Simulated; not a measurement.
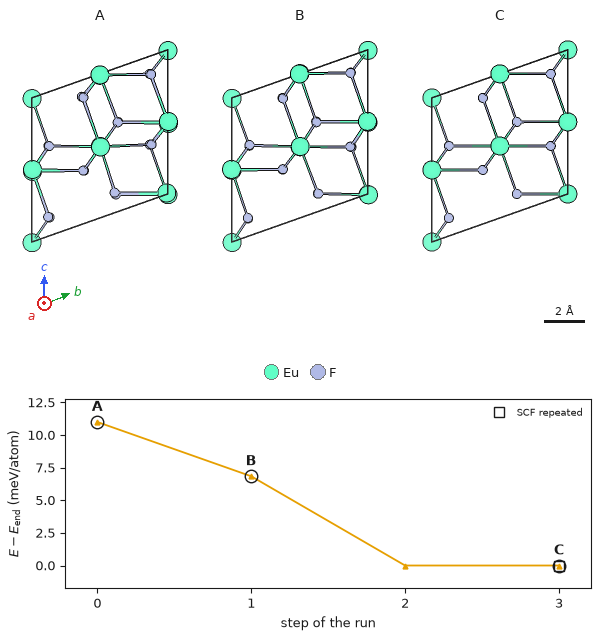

Frames of a relaxation of a crystal of EuF$_{2}$ (a generated structure, set up in P1), marked on the history of the run. The picture is a ball-and-stick view of the cell of the calculation, reduced to other axes, seen along the a axis. Lengths and directions refer to the drawn axes.

The calculation used DFT PBE+U, scalar-relativistic, plane waves, PAW. Settings: plane-wave cutoff 420 eV; k-point mesh 2 × 2 × 2; occupations gaussian; smearing width 0.02 eV; U Eu 6.0 eV; collinear spin; atoms relaxed in a fixed cell; force threshold 0.03 eV/Å; at most 25 steps.

Q: Describe the path.

A: An F atom moves most: 0.13 Å roughly along [0 1 −1]. By element the largest moves are F 0.13 Å, Eu 0.09 Å. The cell stays as it was. Near-neighbour distances that change, for instance: Eu–F 2.412 → 2.556 Å, Eu–F 2.452 → 2.560 Å, Eu–F 2.655 → 2.555 Å, Eu–F 2.471 → 2.558 Å. Bond angles that change, for instance: Eu–F–Eu 115.6° → 109.4°, Eu–F–Eu 115.0° → 109.5°, Eu–F–Eu 104.8° → 109.5°. The space group (tolerance 0.01 Å) goes from P1 (No. 1) to Fm-3m (No. 225). After 2 accepted moves (3 points after the start) the energy has fallen by 11.0 meV per atom. The largest force component goes from 0.61 to 0.007 eV/Å. 1 step only repeated the SCF at the same geometry. From step 0 to 1: an F atom moves most (0.19 Å), energy −4.2 meV per atom. From step 1 to 3: an F atom moves most (0.08 Å), energy −6.8 meV per atom.

```tsv
step	E − E(0), meV/atom	largest force component, eV/Å	note
0	0.00	0.6106	
1	-4.16	0.3904	
2	-11.00	0.0070	
3	-11.00	0.0070	same geometry, SCF repeated
```

The PBE+U relaxation behind this (24 atoms in its input) took 22 s (wall time) on 8 threads of AMD EPYC 9R45 (Zen 5), with a peak memory of 3.2 GiB. Command: `dft run input.yaml --threads 8 --pin off --max-ram 14336MiB --backend cpu --events-out ev --progress --plain --runs-dir out`. The host was shared, so the time is rough. The program was a development build.
